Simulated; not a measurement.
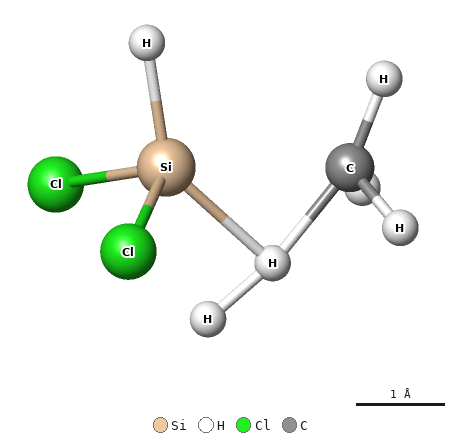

Starting structure of CH6Cl2Si (coarse preliminary run). Style: ball-and-stick. Shown at a tilt.

The reaction that was planned forms Si1–C7, H2–H6 and breaks Si1–H2, H6–C7 (atoms numbered from 1 in input order).

These are results of RKS PBE0-D4/def2-SVP, not measurements.

Input
```yaml
crystal:
  periodic: [false, false, false]
  atoms:
    - {symbol: Si, position_ang: [-0.401432, -0.877137, -0.288963]}
    - {symbol: H, position_ang: [1.332882, -0.727445, 0.421974]}
    - {symbol: Cl, position_ang: [0.659611, -1.587405, -1.909923]}
    - {symbol: Cl, position_ang: [-0.661933, -2.069490, 1.374609]}
    - {symbol: H, position_ang: [-1.785765, -0.826417, -0.839695]}
    - {symbol: H, position_ang: [0.850253, 0.124050, 0.364360]}
    - {symbol: C, position_ang: [-0.024756, 1.209331, 0.168123]}
    - {symbol: H, position_ang: [0.183670, 1.364383, 1.239883]}
    - {symbol: H, position_ang: [-0.941226, 1.779230, -0.072517]}
    - {symbol: H, position_ang: [0.788795, 1.611000, -0.457751]}
basis:
  gaussian: {orbitals: def2-SVP}
hamiltonian: {xc: pbe0, dispersion: d4}
saddle:
  f_tol: 0.04
  max_steps: 70
  order_check: false
  mode_guess:
    - [-0.7487, 0.8824, -0.1673]
    - [0.4301, 0.9481, 0.3193]
    - [0.0000, 0.0000, 0.0000]
    - [0.0000, 0.0000, 0.0000]
    - [0.0000, 0.0000, 0.0000]
    - [1.1138, -1.6394, 0.1982]
    - [-0.7952, -0.1911, -0.3501]
    - [0.0000, 0.0000, 0.0000]
    - [0.0000, 0.0000, 0.0000]
    - [0.0000, 0.0000, 0.0000]
```

> What does the optimiser find from here?

H10 moves most after the best rigid fit: 0.88 Å. By element the largest moves are H 0.88 Å, Cl 0.42 Å, Si 0.20 Å, C 0.03 Å. Near-neighbour distances that change, for instance: Si1–H2 1.880 → 1.663 Å, H2–H6 0.980 → 1.116 Å, Si1–H6 1.731 → 1.619 Å, Si1–Cl3 2.063 → 2.082 Å. Among the angles between lasting bonds that change: H5–Si1–H6 142.3° → 128.7°, Cl3–Si1–H6 97.1° → 104.9°, Cl3–Si1–Cl4 120.0° → 124.4°. The search converged after 32 steps with a largest force component of 0.00091 eV/Å and a curvature of −15.23 eV/Å² along the mode that it followed. The run took roughly 7 core-minutes on a shared host.

Final geometry:

```xyz
10

Si   -0.2070   -0.8728   -0.2576
H     1.2011   -0.9246    0.6252
Cl    0.8977   -1.6091   -1.8611
Cl   -1.0561   -2.0573    1.2290
H    -1.4566   -0.5301   -0.9980
H     0.8070    0.1151    0.5269
C     0.0003    1.1922    0.1732
H     0.7797    1.7323    0.7446
H    -0.9646    1.3667    0.6703
H    -0.0015    1.5878   -0.8525
```

After the run, drawn alike:

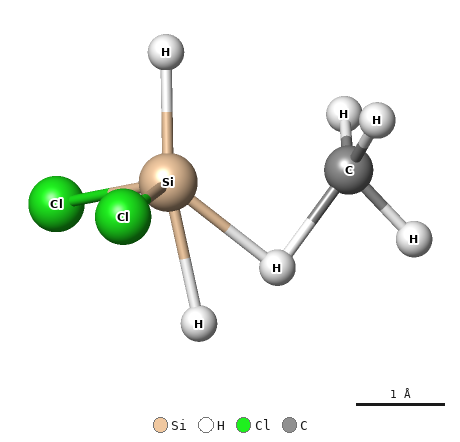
